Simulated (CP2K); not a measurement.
# Core excitations of ethylene glycol at the C K edge

The C K edge of one free molecule of ethylene glycol (C₂H₆O₂), computed by linear-response time-dependent DFT in CP2K (PBE with 45 % exact exchange, aug-cc-pVDZ basis) at a relaxed geometry; the core level is corrected by the GW2X method. Each line is drawn as a Gaussian of 0.6 eV full width. The dashed line marks the ionisation threshold.

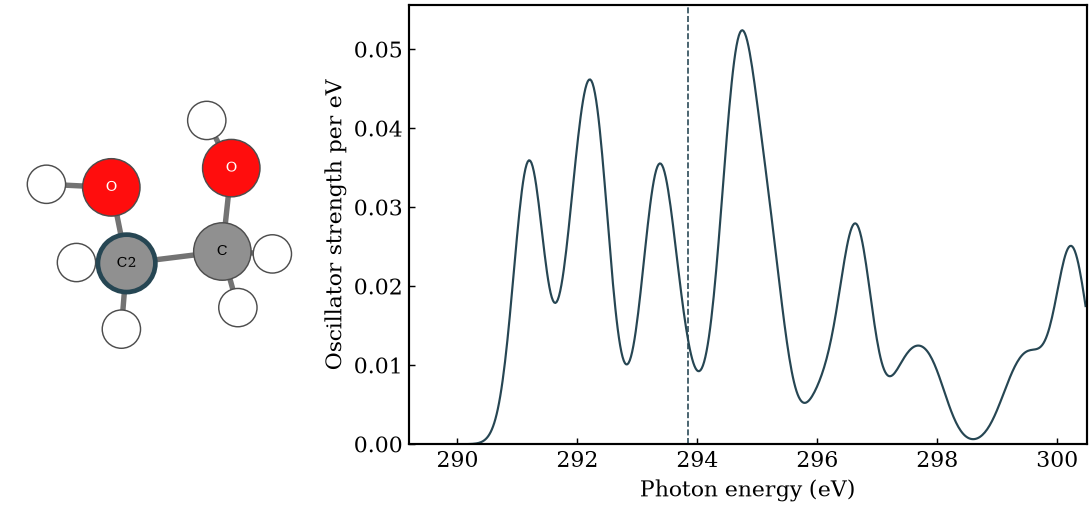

The first maximum lies at 291.2 eV, 2.6 eV below the threshold at 293.8 eV. C2 stands for two atoms with the same bonds; the curves are for one atom. Against measured spectra such C 1s lines come out up to 2.5 eV too high, by how much varies from molecule to molecule. Vibrations aren't included. Above the threshold the continuum is cut into single lines by the finite basis, so their positions mean little.

Measured cost: 13 s on 2 threads of Arm Neoverse V2, shared host (CP2K, core-level spectrum, PBEh(45%), all-electron, C2H6O2, 10 atoms, basis aug-cc-pVDZ).
